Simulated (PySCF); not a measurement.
**C5H6ClF2O (SMILES [O]/C=C(/CCl)CC(F)F) (doublet): density, localisation and related maps**

```xyz
15

O    -0.0305    1.6659   -1.7979
C    -0.8078    1.2900   -0.9311
C    -0.6007    0.1264   -0.1298
C    -1.5317   -0.2565    0.9367
Cl   -2.5275   -1.6490    0.3027
C     0.5948   -0.7139   -0.4013
C     1.8646   -0.0153    0.1081
F     1.7898    0.1745    1.4481
F     2.9427   -0.7991   -0.1001
H    -1.7244    1.8622   -0.7070
H    -2.2360    0.5318    1.1951
H    -1.0250   -0.6399    1.8222
H     0.7321   -0.8386   -1.4790
H     0.5185   -1.6878    0.0841
H     2.0368    0.9573   -0.3728
```

Geometry: GFN2-xTB.

Theory: UKS B3LYP, pcH-1 on C Cl F H O, non-relativistic, mean-field spin-orbit, GIAO (PySCF 2.14.0, density-fitted response routines).

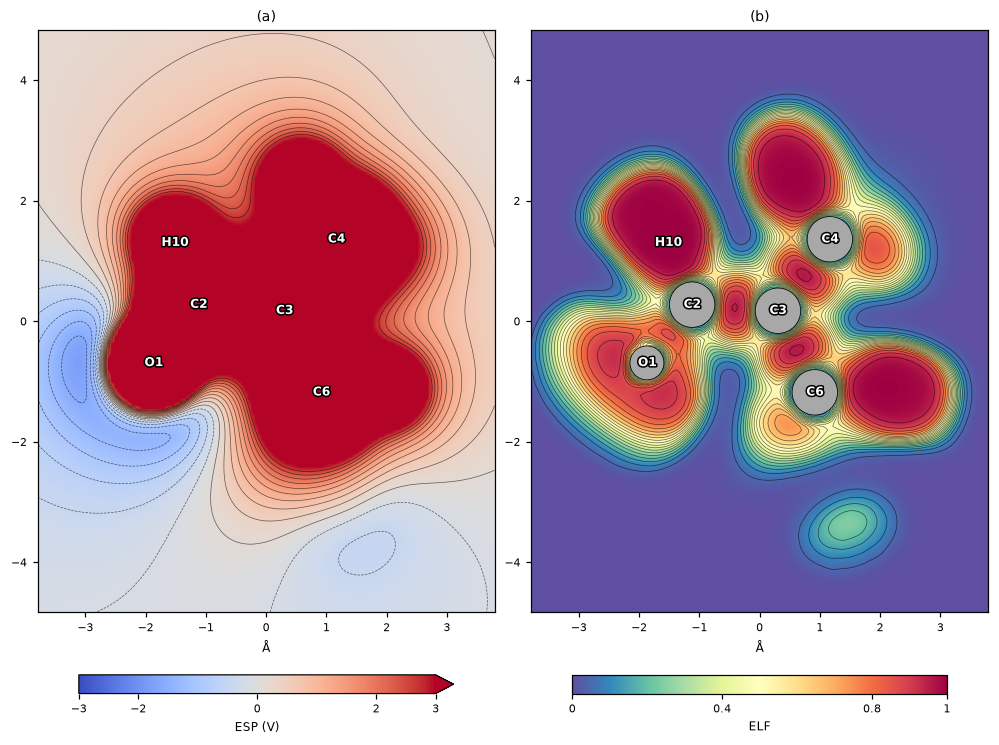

Figure 1. (a) electrostatic potential; (b) electron localisation function on the plane of atoms C3, C2 and H10. Grey discs cover the atomic cores in the ELF map.

Describe what can be read from this map.

Answer. The section cuts through O, C and H sites.
C–O (1.22 Å): the ELF peaks at about 0.85 between the atoms (a short, multiple covalent bond).
C–C (1.43 Å): the ELF peaks at about 0.95 between the atoms; localised, covalent bonding.
C–H (1.10 Å): the ELF climbs to about 1 towards the hydrogen, as it does in any bond to H: a covalent bond by its length.
C–C (1.49 Å): the ELF peaks at about 0.95 between the atoms; a shared electron pair.
The ELF also peaks beside O1, away from the bonds: non-bonding electrons, paired or unpaired.
In this plane, outside the dense part of the molecule, the potential is most negative (−1.8 V) near O1.

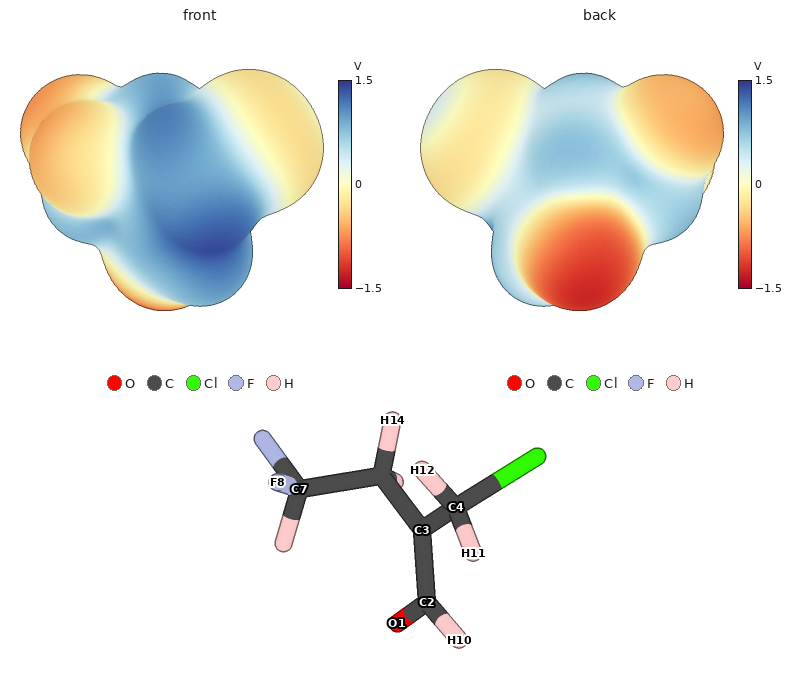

Figure 2. The molecular electrostatic potential painted on the density surface at 0.001 e/bohr³, seen from the front and from behind; red is negative and blue positive. The bare structure is drawn below in the same view.

Where is the surface potential most negative and most positive?

Answer. The most negative region (about −1.2 V, or −28 kcal/mol for a unit charge) lies over O1, the most positive (about +1.4 V, or +32 kcal/mol for a unit charge) over H10 and H11. O1 is a likely acceptor of a hydrogen bond.

Run time: the PySCF run behind this (15 atoms in its input) took 1.9 min (wall time) on one thread of Arm Neoverse V1, with a peak memory of 1 GiB. The host was shared with other jobs, which can slow a run.
